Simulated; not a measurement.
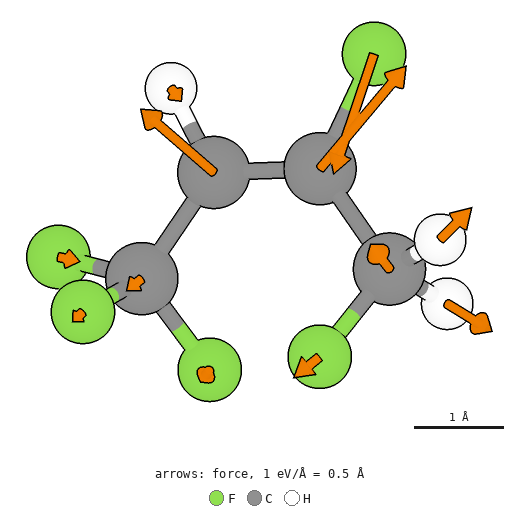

Starting geometry of C₄H₃F₅ (coarse preliminary run) with the computed forces as orange arrows. The picture is a ball-and-stick view, seen at a tilt.

The start comes from a force field.

The calculation used RKS PBE-D4/def2-SVP. (force threshold 0.03 eV/Å; at most 200 steps)

What follows when this structure is relaxed?

Answer. It isn't relaxed: the largest force vector, on a C atom, is 3.33 eV/Å. The final displacements follow the starting forces only in part (cosine between the two patterns 0.46). After 5 accepted moves (6 points after the start) the energy has fallen by 35.7 kJ/mol. Largest force component: 3.3 eV/Å at the start, 0.024 eV/Å at the end. The line search rejected the trial step at point 3 of the run, counted from 0. The largest move after the best rigid fit is that of an H atom, 0.16 Å. By element the largest moves are H 0.16 Å, F 0.12 Å, C 0.06 Å. Some distances before and after: C–F 1.448 → 1.346 Å, C–H 1.069 → 1.115 Å, C–C 1.310 → 1.344 Å, C–H 1.088 → 1.113 Å. Among the angles between lasting bonds that change: F–C–H 103.8° → 110.0°, C–C–F 114.8° → 111.2°, C–C–H 110.5° → 107.3°.

Run time: the run behind this (12 atoms in its input) took 22 s (wall time) on 2 threads of AMD EPYC 7R13. Command: `dft run in.yaml --threads 2 --pin off --events-out ev --progress --plain --max-ram 32768MiB --backend cpu`. The host was shared with other jobs. The program was a development build.
